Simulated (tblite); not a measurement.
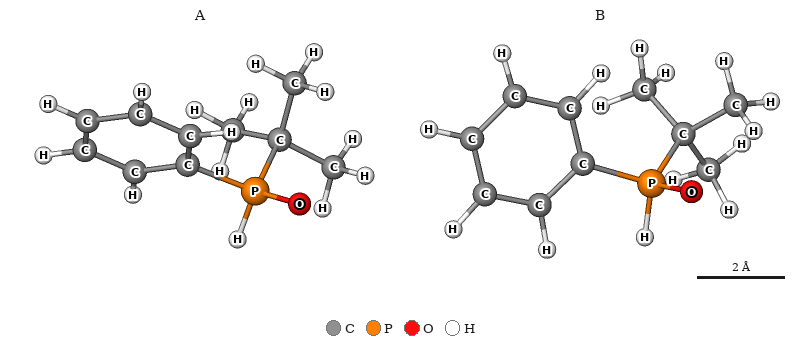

Two geometries of C10H15OP, drawn at one scale. One is the start of a relaxation, the other its converged end. Style: ball-and-stick. Shown at a tilt.

Theory: GFN2-xTB geometry optimisation, gas phase (tblite 0.8.0). 

### Which one is relaxed?

Structure A is the relaxed one. The largest move after the best rigid fit is that of an H atom, 2.08 Å. By element the largest moves are H 2.08 Å, C 1.20 Å, O 0.38 Å, P 0.20 Å. Near-neighbour distances that change, for instance: C–P 1.764 → 1.858 Å, O–P 1.526 → 1.464 Å, C–H 1.126 → 1.088 Å, C–C 1.493 → 1.522 Å. Bond angles that change, for instance: O–P–C 105.8° → 114.0°, C–P–C 116.5° → 108.3°, C–C–C 104.6° → 111.0°. Groups turn about C–P by about 50°, C–P by about 45°, C–C by about 30°. The energy falls by 1.089 eV in 194 geometry steps.

Cost: the GFN2-xTB geometry optimisation behind this (27 atoms in its input) took 2.4 s (wall time) on one thread of Arm Neoverse V1, with a peak memory of 0.18 GiB. The host was shared, so the time is rough.
